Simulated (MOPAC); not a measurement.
# MNDO run of AlHSeF2 (SMILES [F][Al]([F])[SeH])

What is the vertical ionisation energy of AlHSeF2 at MNDO? 

The calculation is run with MOPAC 23.2.5.

5 further runs of the same task are left out: 5 set aside as unsound or not needed.

## Step 1: The system as given

AlHSeF2 has 5 atoms, charge 0, and is taken as a singlet. As SMILES, `[F][Al]([F])[SeH]`. The shape was relaxed beforehand at MNDO.

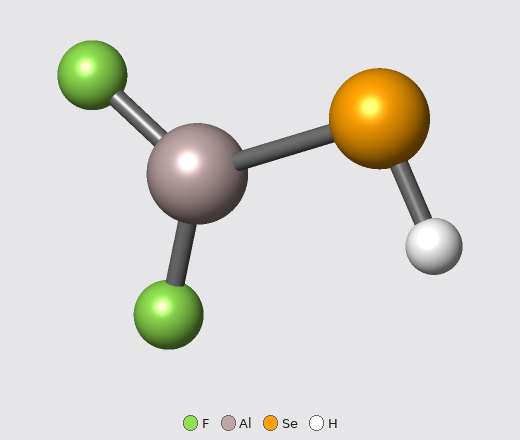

Viewed from a chosen angle; fluorine green, aluminium light grey, selenium orange, hydrogen white.

## Step 2: The harmonic vibrations at MNDO

job.mop

```
MNDO THERMO FORCE SINGLET AUX(PRECISION=6) T=10M THREADS=1
MNDO frequencies
[F][Al]([F])[SeH]
F      0.901583 +1    -0.442545 +1     1.966240 +1
Al     0.430383 +1    -0.294386 +1     0.457726 +1
F      1.262726 +1    -1.209188 +1    -0.540171 +1
Se    -1.334246 +1     1.137866 +1    -0.257766 +1
H     -1.258901 +1     0.817223 +1    -1.683978 +1
```

Started as:

```
$ mopac job.mop
```

job.out:

```text
MOPAC v23.2.5
MNDO CALCULATION RESULTS
[...]
           Empirical Formula: H F2 Al Se  =     5 atoms
      MOLECULAR POINT GROUP   :   Cs
[...]
 DIPOLE           X         Y         Z       TOTAL
 POINT-CHG.     0.352     0.087    -0.003     0.362
 HYBRID         0.032     0.972    -0.001     0.973
 SUM            0.383     1.059    -0.004     1.127
          GRADIENT NORM =   0.06276
[...]
          ZERO POINT ENERGY       8.008 KCAL/MOL
[...]
 FREQUENCY           143.53         Al2 -- Se4         +45.7% (248.2%)      0.0%
[...]
 FREQUENCY           169.79         Se4 -- H 5         +85.6% ( 96.6%)      0.0%
[...]
 FREQUENCY           577.52         Se4 -- H 5         +98.0% ( 98.8%)      0.1%
[...]
 FREQUENCY           915.54         Al2 -- F 3         +44.9% ( 75.1%)     77.4%
[...]
 FREQUENCY          1015.48         F 1 -- Al2         +42.2% ( 80.0%)     88.8%
[...]
 FREQUENCY          1997.07         Se4 -- H 5        +100.0% (100.0%)     99.9%
[...]
   TEMP. (K)   PARTITION FUNCTION   H.O.F.    ENTHALPY  HEAT CAPACITY ENTROPY
                                   KCAL/MOL   CAL/MOLE    CAL/K/MOL  CAL/K/MOL
 298.00  VIB.     0.1123D+02                  1851.2086    10.9291    11.0175
         ROT.     0.2188D+06                   888.2803     2.9808    27.4151
         INT.     0.2456D+07                  2739.4889    13.9099    38.4326
         TRA.     0.1687D+28                  1480.4672     4.9680    40.8222
         TOT.                     -190.955    4219.9561    18.8779    79.2548
 200.00  VIB.     0.3883D+01                   878.0634     8.7879     7.0859
         ROT.     0.1203D+06                   596.1613     2.9808    26.2264
[...]
           FORCE CONSTANT IN CARTESIAN COORDINATES (Millidynes/A)
    ATOM   CHEMICAL       X               Y               Z
   NUMBER   SYMBOL  FORCE CONSTANT  FORCE CONSTANT  FORCE CONSTANT
      1       F        6.199058        0.323562        0.075646
      2      Al        7.414042        6.276024        0.555654
      3       F        1.235377        5.269288        0.080631
      4      Se        2.371758        1.913581        0.064856
      5       H        1.855242        0.673989        0.017026
[...]
 * JOB ENDED NORMALLY *
[...]
```

Run time: 0.08 s. Hardware: 1 thread of Arm Neoverse V2, shared host.

## Step 3: The doublet cation: a single-point energy at MNDO

run.mop

```
MNDO DOUBLET CHARGE=1 DISP 1SCF AUX(PRECISION=9) THREADS=1


F      0.901583 +1    -0.442545 +1     1.966240 +1
Al     0.430383 +1    -0.294386 +1     0.457726 +1
F      1.262726 +1    -1.209188 +1    -0.540171 +1
Se    -1.334246 +1     1.137866 +1    -0.257766 +1
H     -1.258901 +1     0.817223 +1    -1.683978 +1
```

Started as:

```
$ mopac run.mop
```

run.out:

```text
MOPAC v23.2.5
MNDO CALCULATION RESULTS
[...]
           Empirical Formula: H F2 Al Se  =     5 atoms
      MOLECULAR POINT GROUP   :   Cs
[...]
     SCF FIELD WAS ACHIEVED
[...]
                              SUM =         25.73338 KCAL/MOL = FINAL HEAT OF FORMATION
          TOTAL ENERGY            =      -1183.40509 EV
          ELECTRONIC ENERGY       =      -2277.13150 EV
          CORE-CORE REPULSION     =       1093.72641 EV
          COSMO AREA              =        114.95 SQUARE ANGSTROMS
          COSMO VOLUME            =        103.06 CUBIC ANGSTROMS
          IONIZATION POTENTIAL    =         16.517712 EV
          ALPHA SOMO LUMO (EV)    =        -16.632 -7.434
          BETA  SOMO LUMO (EV)    =        -16.518 -9.252
          NO. OF ALPHA ELECTRONS  =         12
          NO. OF BETA  ELECTRONS  =         11
          MOLECULAR WEIGHT        =        144.9462         POINT GROUP:  Cs
[...]
                             CARTESIAN COORDINATES
   1    F        0.901583000    -0.442545000     1.966240000
   2   Al        0.430383000    -0.294386000     0.457726000
   3    F        1.262726000    -1.209188000    -0.540171000
   4   Se       -1.334246000     1.137866000    -0.257766000
   5    H       -1.258901000     0.817223000    -1.683978000
           Empirical Formula: H F2 Al Se  =     5 atoms
      MOLECULAR POINT GROUP   :   Cs
[...]
              NET ATOMIC CHARGES AND DIPOLE CONTRIBUTIONS
  ATOM NO.   TYPE          CHARGE      No. of ELECS.   s-Pop       p-Pop
    1          F          -0.393864        7.3939     1.83868     5.55519
    2         Al           1.129190        1.8708     0.69312     1.17769
    3          F          -0.396672        7.3967     1.83859     5.55808
    4         Se           0.718560        5.2814     1.92305     3.35839
    5          H          -0.057214        1.0572     1.05721
 DIPOLE           X         Y         Z       TOTAL
 POINT-CHG.    -4.250     3.546    -1.211     5.666
 HYBRID         0.788    -0.758    -0.351     1.148
 SUM           -3.463     2.788    -1.562     4.712
[...]
                    (S**2)  =    0.766377
[...]
 * JOB ENDED NORMALLY *
[...]
```

Wall time 0.02 s (1 thread of Arm Neoverse V2, shared host).

## Step 4: What came out

At MNDO:

| quantity | value |
| --- | --- |
| run 2, MNDO: heat of formation | -191.0 kcal/mol |
| run 2, MNDO: lowest harmonic wavenumber | 144 cm⁻¹ |
| run 2, MNDO: highest harmonic wavenumber | 1997 cm⁻¹ |
| run 2, MNDO: zero-point energy | 33.5 kJ/mol |
| doublet cation: total energy | -43.48933 Eh |
| doublet cation: HOMO energy (over α and β) | -16.52 eV |
| doublet cation: LUMO energy (over α and β) | -9.25 eV |
| doublet cation: heat of formation | 25.7 kcal/mol |
| doublet cation: ⟨S²⟩ | 0.766 |
| vertical ionisation energy (to the doublet cation) | 9.396 eV |

The vertical ionisation energy comes to 9.40 eV (907 kJ/mol). All 9 modes (run 2, MNDO) are real, so the shape is a minimum at this level.
